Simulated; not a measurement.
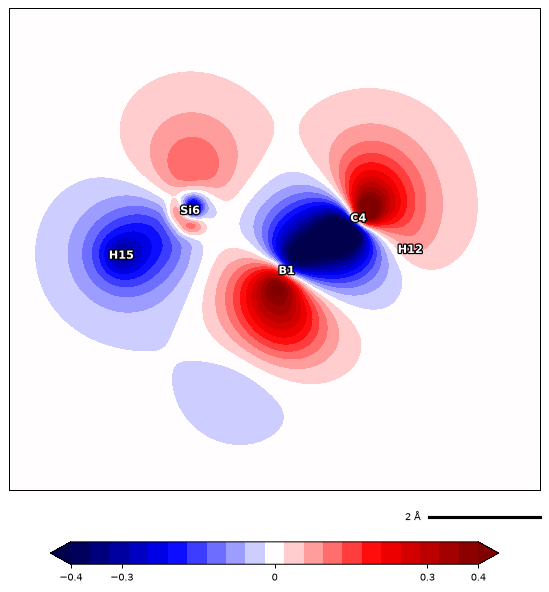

Figure. C2H11BSi. The HOMO−1 on the plane of atoms C4, B1 and Si6 (values in Å⁻³ᐟ²; the overall sign is arbitrary).

The product side of a reaction path; geometry: PBE0-D4/def2-TZVP; a saddle point, not a minimum.

Level of theory: RKS PBE0-D4/def2-TZVPP.

Input

```
crystal:
  periodic: [false, false, false]
  atoms:
    - {symbol: B, position_ang: [0.221882, 0.026197, -0.226805]}
    - {symbol: H, position_ang: [1.163732, 0.771626, -0.962133]}
    - {symbol: C, position_ang: [1.225031, -1.052831, 0.406417]}
    - {symbol: C, position_ang: [-0.741820, -0.388550, -1.439606]}
    - {symbol: H, position_ang: [0.792172, 1.264023, -0.389025]}
    - {symbol: Si, position_ang: [-0.784866, 1.072592, 1.222038]}
    - {symbol: H, position_ang: [1.789234, -1.604254, -0.352369]}
    - {symbol: H, position_ang: [1.940230, -0.637200, 1.121348]}
    - {symbol: H, position_ang: [0.633657, -1.794955, 0.952157]}
    - {symbol: H, position_ang: [-1.505133, -1.072540, -1.055144]}
    - {symbol: H, position_ang: [-1.275564, 0.448886, -1.897002]}
    - {symbol: H, position_ang: [-0.216012, -0.927105, -2.234360]}
    - {symbol: H, position_ang: [-1.618315, 2.199096, 0.708768]}
    - {symbol: H, position_ang: [-1.705053, 0.074824, 1.838785]}
    - {symbol: H, position_ang: [0.080824, 1.620290, 2.307231]}
basis:
  gaussian: {orbitals: def2-TZVPP}
hamiltonian: {xc: pbe0, dispersion: d4}
output: {orbitals: {seedname: orbitals}}
```

Command:

```sh
dft run in.yaml --threads 8 --pin off --events-out ev --progress --plain --max-ram 19148MiB
```

**Where does this orbital lie, and at what energy?**

Its weight (Hirshfeld) is mainly on C3 (about 20 %), C4 (about 20 %), B1 (about 20 %) and Si6 (about 10 %). Its energy is −8.81 eV.

Run time: the PBE0-D4/def2-TZVPP run behind this (15 atoms in its input) took 2.8 s (wall time) on 8 threads of virtual AMD Turin. The host was shared with other jobs. The program was a development build.
